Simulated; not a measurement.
# Random wurtzite alloy of AlN and GaN (72 atoms): geometry optimisation, part 2 of 2

How does random wurtzite alloy of AlN and GaN (72 atoms) relax, and what do bonds, charges and levels look like afterwards?

Kohn-Sham DFT, PBE, PAW (set soft_2), plane waves.

The cell: 27 Al, 36 N and 9 Ga. The host structure and its lattice constant were typed by rule, without a check against the phase diagram. Sampling is at Γ alone, for a cell whose shortest periodic width is 8 Å.

So far. Step 3 (Relaxation): The relaxation changed the energy by -19.4 meV/atom, and atoms moved by 0.049 Å r.m.s., 0.095 Å at most.

## 5. Single point at the relaxed geometry

One more single point at the end of the walk gives the fuller output and checks the residual forces.

Input file input.yaml:

```yaml
crystal:
  lattice:
    - [9.3939, 0.0, 0.0]
    - [-4.69695, 8.13536, 0.0]
    - [0.0, 0.0, 10.0656]
  atoms:
    - { symbol: Al, position: [0.00279, 0.0012, 0.0001] }
    - { symbol: "N", position: [0.11143, 0.22326, 0.05688] }
    - { symbol: Al, position: [0.11287, 0.22388, 0.24634] }
    - { symbol: "N", position: [0.00698, 0.00432, 0.30458] }
    [... 62 atom lines left out ...]
    - { symbol: Ga, position: [0.77737, 0.88806, 0.25011] }
    - { symbol: "N", position: [0.66326, 0.66075, 0.31127] }
    - { symbol: Al, position: [0.666, 0.66542, 0.50044] }
    - { symbol: "N", position: [0.7733, 0.88706, 0.55318] }
    - { symbol: Ga, position: [0.77961, 0.8894, 0.74745] }
    - { symbol: "N", position: [0.66391, 0.66105, 0.80467] }
kpoints:
  mp_grid: { grid: [1, 1, 1] }
hamiltonian:
  xc: pbe
scf:
  occupations: { method: fixed }
output:
  forces: true
  stress: true
  populations: true
  dos:
    method: { smearing: { sigma: 0.15 } }
    de: 0.1
    projected: { site_lists: { Al: [Al], Ga: [Ga], "N": ["N"] } }
  eigenvalues: true
  write_density: true
  write_potential: true
  volumetric_format: npy
```

Started as:

```sh
$ dft run input.yaml --threads 4 --pin off --max-ram 8192MiB --backend cpu --events-out ev --progress --plain --runs-dir out
```

Numbers of over 12 decimals in the logs are rounded to 6 here.

The log of the run:

```text
[...]
Crystal: 72 atoms, lattice volume = 769.241 Å³
Basis set: ecut = 420 eV, 14937 PW (Γ), exchange–correlation on 128×128×144 points (8 copies of the dense FFT grid, shifted against one another)
Bands: 261, of which v1, the nominal top of the filled ones, is band 189 counted from 1 (188 counted from 0)
Symmetry: 1 space group operations
[...]
k-points: 1
[...]
SCF iter   1: F=—  HF=-62461.794297 eV  |F-HF|=—  |Δ(HF+E_count)|=         —  Δρ=4.25e-3  dr2=1.42e-1  ethr=1.77e-3  ⟨swp⟩=5.0  Hψ=933  notcnv=0  defer=66
[...]
SCF iter   8: F=-62461.759109 eV  HF=-62461.759109 eV  |F-HF|=4.00e-9  |Δ(HF+E_count)|=   1.45e-7  Δρ=2.19e-6  dr2=3.92e-8  ethr=2.65e-11  ⟨swp⟩=21.0  Hψ=2242  notcnv=0
SCF 1 converged in 8 iterations: F = -62461.759109 eV  dr2 = 3.92e-8
[...]
SCF converged after 8 iterations
Free energy (F): -62461.759109 eV
[...]
Internal energy: -62461.759109 eV  (E = F + TS)
E sigma→0 (E₀):  -62461.759109 eV
Fermi energy:    7.904490 eV
[...]
--- Forces (eV/Å), atoms counted from 1 ---
  atom   1  Al     0.02771107     0.01731589     0.02037944
  atom   2  N     -0.01296013    -0.01836267    -0.00300727
  atom   3  Al     0.00708516     0.01648249    -0.01494987
  atom   4  N     -0.00294030    -0.01013431     0.01048839
  atom   5  Ga     0.00456618     0.02908640     0.00122193
  atom   6  N      0.00123050    -0.02473671     0.00061639
  atom   7  Al     0.00250656     0.01887162     0.04175792
  atom   8  N     -0.01390303    -0.01458607    -0.00801535
  atom   9  Al     0.00592963     0.00085364    -0.02016804
  atom  10  N     -0.00695666     0.00324083     0.00252329
  atom  11  Al     0.01852108     0.00126861    -0.00186751
  atom  12  N      0.01116720     0.01059564    -0.01373103
  atom  13  Ga     0.01712073    -0.00567104     0.02517799
  atom  14  N     -0.00789512     0.00971749    -0.01212722
[...]
atom  71  Ga     0.00537866     0.00950637     0.00486151
  atom  72  N      0.00862967     0.01455492     0.00218018
  max |Σ_I F_I| component: 1.73e-4 eV/Å
--- Stress (GPa, compression-positive) ---
        4.955012      -0.024798       0.007209
       -0.024793       4.943774      -0.014546
        0.007209      -0.014551       3.229274
  P = ⅓ Tr σ = 4.3760 GPa (43.760 kbar)
--- Band table (eV) ---
[...]
--- Löwdin populations: 72 sites ---
  site symbol       q [e]
     0     Al      1.8731
     1      N      6.0447
     2     Al      1.8701
[...]
71      N      5.9058
  spilling = 0.005525 (of n_electrons = 378.000000)
```

Elapsed: 8.8 s, on 4 threads of Arm Neoverse V1, shared host; peak memory 0.93 GiB; 33 s of CPU time.

Numbers from this run:

- free energy: -62461.7591 eV
- free energy per atom: -867.5244 eV/atom
- SCF cycles: 8
- pressure: 4.376 GPa
- r.m.s. force component: 0.01323 eV/Å
- longest force: 0.04687 eV/Å
- Fermi energy: 7.904 eV
- gap (highest filled to lowest empty level): 3.484 eV
- spilling of the projection: 0.005525

Löwdin charges by element (they lack the spilled electrons, 0.029 e an atom on average):

| element | coordination | atoms | mean charge (e) | spread | least | most |
| --- | --- | --- | --- | --- | --- | --- |
| Al | all | 27 | 1.12 | 0.0062 | 1.11 | 1.14 |
| Ga | all | 9 | 0.766 | 0.0054 | 0.758 | 0.774 |
| N | all | 36 | -0.974 | 0.0635 | -1.05 | -0.830 |

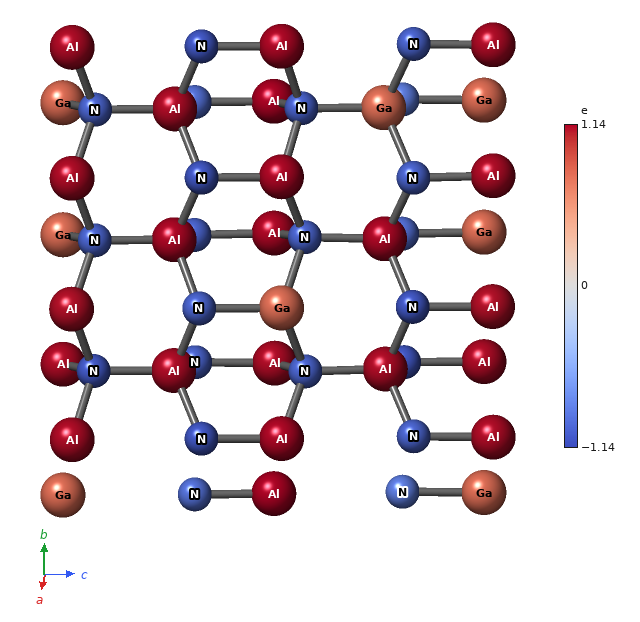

Atoms coloured by Löwdin charge. Drawn is a slice 4 Å thick, seen along the normal of the bc plane. Bonds to atoms that aren't drawn are left out.

Charge against the make-up of the first shell:

| Ga neighbours of N | atoms | mean charge (e) |
| --- | --- | --- |
| 0 | 12 | -1.04 |
| 1 | 15 | -0.975 |
| 2 | 6 | -0.906 |
| 3 | 3 | -0.832 |

Density of states as counts of states in windows of 1 eV (from the Fermi level), total and the larger projections:

| from (eV) | to (eV) | total | N p | Al p | N s | Al s | Ga d |
| --- | --- | --- | --- | --- | --- | --- | --- |
| -17 | -16 | 0.0 | 0.0 | 0.0 | 0.0 | 0.0 | 0.0 |
| -16 | -15 | 2.0 | 0.0 | 0.0 | 1.0 | 0.7 | 0.0 |
| -15 | -14 | 29.1 | 0.2 | 3.5 | 12.3 | 2.0 | 8.1 |
| -14 | -13 | 47.6 | 0.5 | 6.2 | 16.1 | 1.5 | 22.1 |
| -13 | -12 | 66.0 | 0.8 | 3.4 | 9.6 | 0.6 | 50.4 |
| -12 | -11 | 17.3 | 0.2 | 1.3 | 6.2 | 0.3 | 8.0 |
| -11 | -7 | 0.0 | 0.0 | 0.0 | 0.0 | 0.0 | 0.0 |
| -7 | -6 | 2.0 | 1.1 | 0.3 | 0.0 | 0.2 | 0.0 |
| -6 | -5 | 19.4 | 11.3 | 1.4 | 1.0 | 1.2 | 0.1 |
| -5 | -4 | 49.5 | 31.6 | 6.7 | 1.9 | 5.9 | 0.2 |
| -4 | -3 | 23.0 | 15.7 | 2.3 | 1.6 | 1.8 | 0.2 |
| -3 | -2 | 17.5 | 13.6 | 2.4 | 0.0 | 0.3 | 0.1 |
| -2 | -1 | 61.9 | 51.5 | 6.3 | 0.4 | 0.5 | 0.3 |
| -1 | 0 | 40.9 | 36.8 | 1.7 | 0.0 | 0.1 | 0.3 |
| 0 | 1 | 1.7 | 1.6 | 0.0 | 0.0 | 0.0 | 0.0 |
| 1 | 3 | 0.0 | 0.0 | 0.0 | 0.0 | 0.0 | 0.0 |
| 3 | 4 | 2.0 | 0.1 | 0.0 | 0.9 | 0.6 | 0.0 |
| 4 | 5 | 1.6 | 0.1 | 0.8 | 0.0 | 0.0 | 0.0 |

With fixed occupations the program's Fermi level is the highest filled level; weight inside the gap is the broadening of levels at its edges.

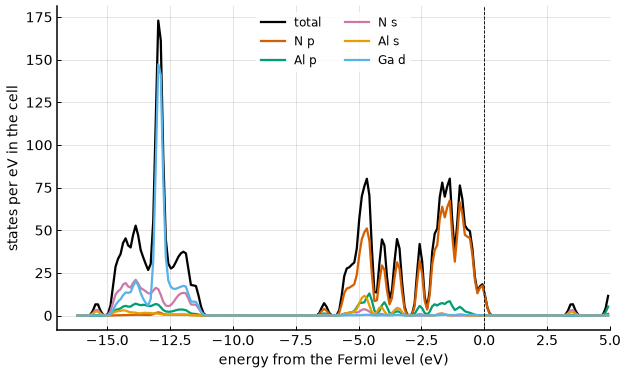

Total and projected density of states, with the broadening of the input.

The levels nearest the highest filled one (over half full), pooled over k-points and spins:

| level less the highest filled one (eV) | occupation |
| --- | --- |
| -0.510 | 2 |
| -0.448 | 2 |
| -0.400 | 2 |
| -0.138 | 2 |
| -0.128 | 2 |
| 0 | 2 |
| 3.48 | 0 |
| 4.99 | 0 |
| 5.02 | 0 |
| 5.32 | 0 |
| 5.35 | 0 |
| 5.37 | 0 |

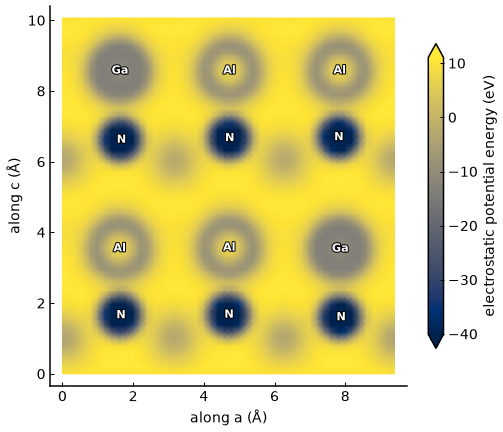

Electrostatic potential energy in the ac plane at fractional y = 0.000, with atoms of Al and N and Ga within 0.2 Å of it. With pseudopotentials it is smooth inside the atoms' cores, unlike the true potential. The map starts off the cell's origin, so that atoms lie inside it.

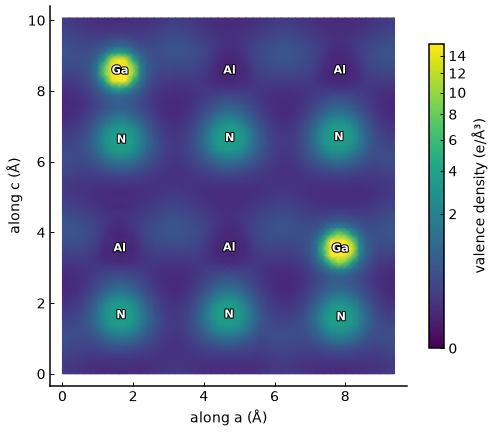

Valence density in the ac plane at fractional y = 0.000, with atoms of Al and N and Ga within 0.2 Å of it. It is the smooth field of the valence electrons, not physical close to the nuclei. The map starts off the cell's origin, so that atoms lie inside it. The colour scale is stretched toward low values.

Mean Löwdin charges: Al +1.12, Ga +0.77, N -0.97 e (they miss 0.55 % of the electrons, so they add up to more than the cell's charge). The charge on N changes by +0.070 e for each Ga neighbour that takes the place of another kind, on average. The largest share in the top eV of filled states is N p (92 % of the projected weight), and in the lowest eV of empty states N s (48 % of the projected weight).

The surroundings of Ga13, one of the 9 Ga atoms, nearest first, numbered as they follow in the input and with coordinates relative to it.

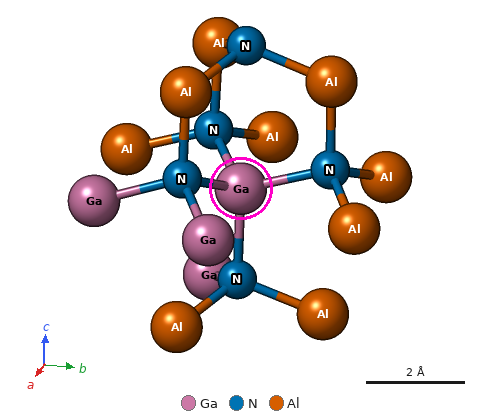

The atoms of the table, within 3.2 Å (arrows a, b, c point along x, y, z); some may hide others; the central atom is ringed.

| atom | x | y | z | distance (Å) | bonds | Löwdin charge (e) |
| --- | --- | --- | --- | --- | --- | --- |
| Ga13 | 0.00 | 0.00 | 0.00 | 0.00 | 4 | 0.76 |
| N6 | 1.57 | -0.91 | 0.67 | 1.94 | 4 | -0.83 |
| N54 | -1.60 | -0.93 | 0.61 | 1.95 | 4 | -0.97 |
| N14 | 0.01 | 1.85 | 0.63 | 1.95 | 4 | -0.97 |
| N12 | 0.05 | 0.01 | -1.96 | 1.96 | 4 | -0.90 |
| Al55 | -1.56 | -0.89 | 2.52 | 3.09 | 4 | 1.13 |
| Al15 | 0.00 | 1.80 | 2.53 | 3.11 | 4 | 1.11 |
| Al11 | 0.01 | 1.81 | -2.53 | 3.11 | 4 | 1.11 |
| Ga51 | -1.57 | -0.90 | -2.53 | 3.11 | 4 | 0.76 |
| N16 | 0.00 | -0.01 | 3.11 | 3.11 | 4 | -1.04 |
| Al21 | -1.56 | 2.70 | 0.01 | 3.12 | 4 | 1.11 |
| Al45 | 1.57 | 2.70 | -0.01 | 3.12 | 4 | 1.12 |
| Al61 | -3.13 | -0.01 | 0.02 | 3.13 | 4 | 1.12 |
| Al7 | 1.58 | -0.91 | 2.56 | 3.14 | 4 | 1.12 |
| Al3 | 1.58 | -0.91 | -2.56 | 3.14 | 4 | 1.13 |
| Al53 | -1.57 | -2.72 | 0.00 | 3.14 | 4 | 1.14 |
| Ga37 | 3.15 | -0.01 | -0.01 | 3.15 | 4 | 0.76 |
| Ga5 | 1.59 | -2.73 | -0.01 | 3.16 | 4 | 0.77 |

The column of bonds counts only the pairs N-Al within 2.33 Å, N-Ga within 2.38 Å; other neighbours, such as metal atoms beside each other in a compound, aren't counted, and periodic images can show an atom twice.

## 6. Summary of results

| Item | Value |
| --- | --- |
| energy change in the relaxation | -19.42 meV/atom |
| r.m.s. displacement | 0.0485 Å |
| largest displacement | 0.0948 Å |
| free energy per atom | -867.5244 eV/atom |
| density | 4.016 g/cm³ |
| pressure | 4.376 GPa |
| r.m.s. force component | 0.01323 eV/Å |
| gap (highest filled to lowest empty level) | 3.484 eV |
| wall time of the 3 DFT runs | 28 s |

Relaxation lowers the energy by 19.4 meV/atom and moves atoms by 0.049 Å r.m.s.; the r.m.s. force component goes from 0.54 to 0.013 eV/Å. By the final cutoffs no bond was broken or made. From the first step to the last the energy fell by 1.398 eV, and the largest move was 0.09 Å (N4). The N-Ga bonds change most in mean length: from 1.913 Å (spread 0.022) to 1.947 Å (spread 0.008). With the cutoffs above, all Al atoms have 4, all Ga atoms have 4 and all N atoms have 4 bonded neighbours. The highest filled and lowest empty levels differ by 3.48 eV at Γ alone; the mesh holds the band edges only if they fold onto it, so the gap at this level can be narrower or closed, while semilocal functionals tend to narrow gaps against experiment.

**Limits.** The pressure of 4.4 GPa says that the cell would expand at this level of theory.

[Logs are printed without paths, hosts, clocks, repeated set-up lines and the standing remarks that a program may print on its own settings, such as how far it seeks lower states.]

[Hosts, paths, dates, database ids (printed as entryN), source tags and the programs' standing remarks are cut or masked in the printed files.]
